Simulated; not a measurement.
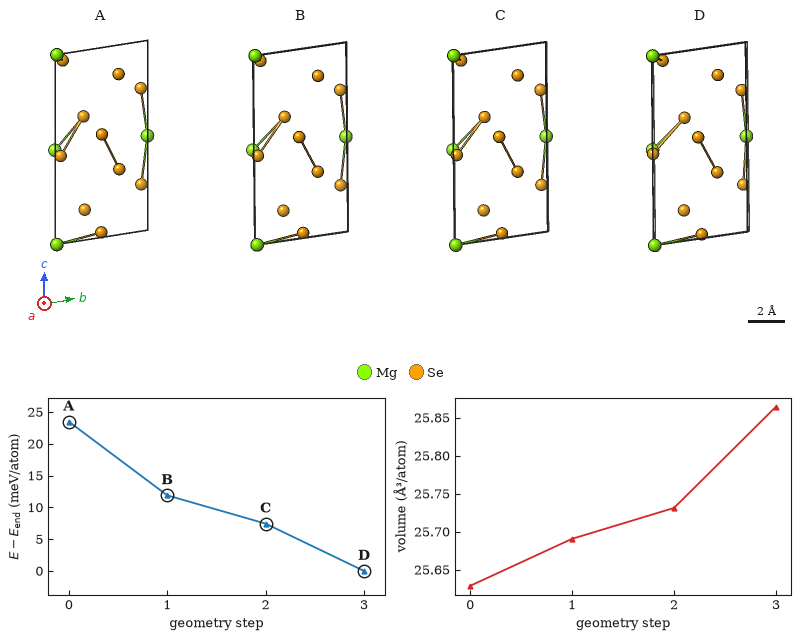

Frames of a relaxation of a crystal of MgSe5 (a generated structure, set up in P1) (coarse preliminary run), marked on the history of the run. A ball-and-stick model of the cell of the calculation, seen along the a axis.

Level of theory: DFT PBE, scalar-relativistic, plane waves, PAW. Settings: plane-wave cutoff 420 eV; k-point mesh 4 × 4 × 2; occupations gaussian; smearing width 0.2 eV; no spin polarisation; cell and atoms relaxed; force threshold 0.025 eV/Å; at most 60 steps.

What happens along the run?

Answer. The run was cut off at its time limit before the relaxation converged, so the last structure is only a point on the way. Over 3 geometry steps the energy falls by 23.5 meV per atom. Largest force component: 0.56 eV/Å at the start, 0.3 eV/Å at the end. The pressure goes from 0.91 to −0.21 GPa. The atom that moves furthest relative to the cell is a Se atom (0.37 Å along [0 −3 1]). By element the largest moves are Se 0.37 Å, Mg 0.10 Å. The volume changes by +0.9 %, with a 5.433 → 5.386 Å (−0.9 %), b 5.383 → 5.437 Å (+1.0 %), c 10.921 → 10.883 Å (−0.3 %), α 79.8° → 81.3°, β 80.6° → 81.7°, γ 81.1° → 83.5°. Some distances before and after: Se–Se 2.649 → 2.825 Å, Se–Se 2.667 → 2.533 Å, Se–Se 2.655 → 2.788 Å, Mg–Se 2.619 → 2.746 Å. Among the angles between lasting bonds that change: Se–Se–Se 159.6° → 176.7°, Se–Mg–Se 160.8° → 171.0°, Mg–Se–Mg 160.8° → 171.0°. The space group stays P1 (No. 1). From step 0 to 1: a Se atom moves most (0.14 Å), volume +0.2 %, energy −11.6 meV per atom. From step 1 to 2: a Se atom moves most (0.08 Å), volume +0.2 %, energy −4.4 meV per atom. From step 2 to 3: a Se atom moves most (0.20 Å), volume +0.5 %, energy −7.4 meV per atom.

The PBE cell relaxation behind this (12 atoms in its input) was stopped at its time limit after 4.2 min of wall time on one thread of Intel Xeon at 2.7 GHz, with a peak memory of 0.81 GiB. Launch command: `dft run input.yaml --threads 1 --pin off --max-ram 2560MiB --backend cpu --events-out ev --progress --plain --runs-dir out`. The host was shared, so the time is rough. The program was a development build.
